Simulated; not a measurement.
**Single-point calculation, with input and output: Ge**

The run: single-point calculation of Ge (P6₃/mmc, 2 atoms in the cell). Method and program: DFT, PBEsol, all-electron LAPW.

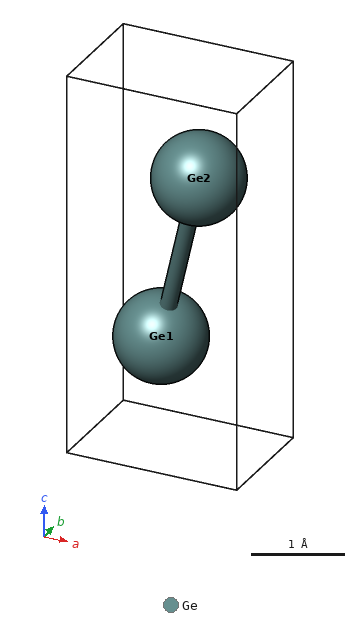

Figure 1. The structure (ball-and-stick view of the cell of the calculation, seen slightly off an axis; atoms are numbered from 1 in the order of the input). An atom can appear more than once, as a periodic image.

**The input**
```yaml
crystal:
  lattice:
    - [2.5590624784, 0.0, 0.0]
    - [-1.2795312392, 2.2162131162, 0.0]
    - [0.0, 0.0, 4.1976612598]
  atoms:
    - { symbol: Ge, position: [0.3333333333, 0.6666666667, 0.25] }
    - { symbol: Ge, position: [0.6666666667, 0.3333333333, 0.75] }
kpoints:
  mp_grid: { grid: [16, 16, 9] }
scf:
  occupations: { method: fermi_dirac, width: 0.08 }
  max_iter: "yes please"
hamiltonian:
  xc: pbesol
  pseudopotentials: { kind: all_electron, lapw: { basis_error: 0.001 } }
output:
  forces: true
  stress: true
  eigenvalues: true
  populations: true
```

Machine: 1 thread of Intel Xeon (Granite Rapids), 32 GiB of memory available, shared host.

Launch command:
```bash
dft run input.yaml --threads 1 --pin off --max-ram 2048MiB --backend cpu --events-out ev --progress --plain --runs-dir out
```

**What the program printed**
```
Error: YAML parse error: error: line 13 column 13: invalid u64
  --> <input>:13:13
   |
11 | scf:
12 |   occupations: { method: fermi_dirac, width: 0.08 }
13 |   max_iter: "yes please"
   |             ^ invalid u64
14 | hamiltonian:
15 |   xc: pbesol
   |
```

**Outcome**

- outcome: refused by the program
- space group (tolerance 0.01 Å): P6₃/mmc (194)

A setting was made wrong on purpose: a value of the wrong type. The program refused the input: “YAML parse error: error: line 13 column 13: invalid u64 --> <input>:13:13 | 11 | scf: 12 | occupations: { method: fermi_dirac, width: 0.08 } 13 | max_iter: "yes please" | ^ invalid u64 14 | hamiltonian: 15 | xc: pbesol |”

Run time: the run behind this (2 atoms in its input) lasted 0.02 s of wall time on one thread of Intel Xeon 6975P-C (Granite Rapids). The machine was shared, so the time is rough. The program was a development build.
